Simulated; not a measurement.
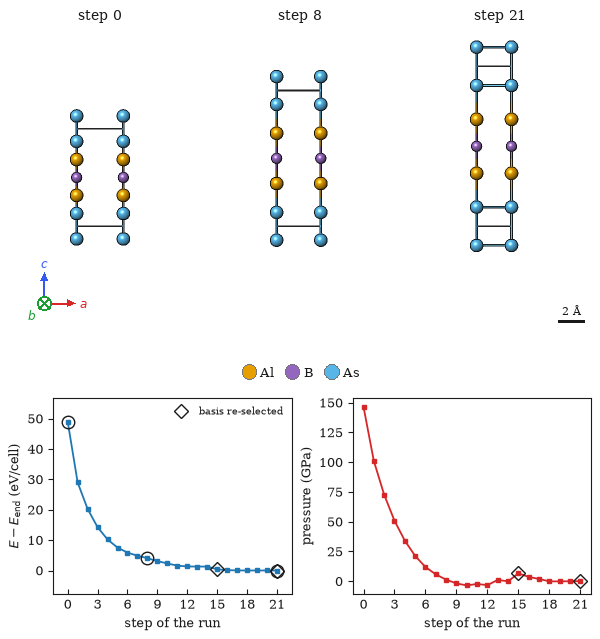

Frames of a relaxation of crystalline Al2BAs2 (a generated structure, set up in P4/mmm) (coarse preliminary run), marked on the history of the run. The picture is a ball-and-stick view of the cell of the calculation, seen along the b axis.

Computed with DFT PBE, scalar-relativistic, plane waves, PAW.

Input
```yaml
crystal:
  lattice:
    - [3.64008816, 0.0, 0.0]
    - [0.0, 3.64008816, 0.0]
    - [0.0, 0.0, 7.59703007]
  atoms:
    - { symbol: Al, position: [0.0, 0.0, 0.31652903] }
    - { symbol: Al, position: [0.0, 0.0, 0.68347097] }
    - { symbol: B, position: [0.0, 0.0, 0.5] }
    - { symbol: As, position: [0.0, 0.0, 0.13001819] }
    - { symbol: As, position: [0.0, 0.0, 0.86998181] }
basis:
  ecutwfc: 420
kpoints:
  mp_grid: { grid: [6, 6, 2] }
hamiltonian:
  xc: pbe
scf:
  occupations: { method: gaussian, width: 0.1 }
  lower_state_search: "off"
output:
  forces: true
  stress: true
  eigenvalues: true
relax:
  adjacent_minimum: "off"
  f_tol: 0.04
  max_steps: 70
  cell: { stress_tol: 0.4 }
```

Command:
```bash
dft run input.yaml --threads 1 --pin off --max-ram 2560MiB --backend cpu --events-out ev --progress --plain --runs-dir out
```

Question: What happens along the run?

Answer: The largest moves relative to the cell, 0.18 Å, are those of Al1 and Al2. Al2 goes along −c. Largest moves by element: Al 0.18 Å, As 0.13 Å. B stays in place. The drawn cell changes as follows: a = b 3.640 → 2.715 Å (−25.4 %), c 7.597 → 12.452 Å (+63.9 %); the volume changes by −8.8 %. Some distances before and after: B3–As4 2.811 → 4.733 Å, Al1–As4 1.417 → 2.634 Å, As4–As5 1.976 → 2.986 Å, As4–As4 3.640 → 2.715 Å. The space group stays P4/mmm (No. 123). The energy falls by 49.027 eV per cell of the calculation in 19 accepted moves (21 points after the start). The largest force component goes from 54 to 0.027 eV/Å. The pressure goes from 146.63 to 0.06 GPa. The SCF was repeated twice at an unchanged geometry on a basis and grid sized afresh for the cell, which shifted the energy by 0.903 eV per cell of the calculation at most. Energy changes below include the shifts from bases selected anew. From step 0 to 8: As atoms move most (0.29 Å), volume +24.2 %, energy −44.978 eV per cell of the calculation. From step 8 to 21: As atoms move most (0.22 Å), volume −26.6 %, energy −4.049 eV per cell of the calculation.

Limits of the set-up: the k-point mesh may be coarse for a cell with partly filled bands.

The PBE cell relaxation behind this (5 atoms in its input) took 2.9 min of wall time on one thread of AMD EPYC 7571, with a peak memory of 0.44 GiB. The host was shared with other jobs. The program was a development build.
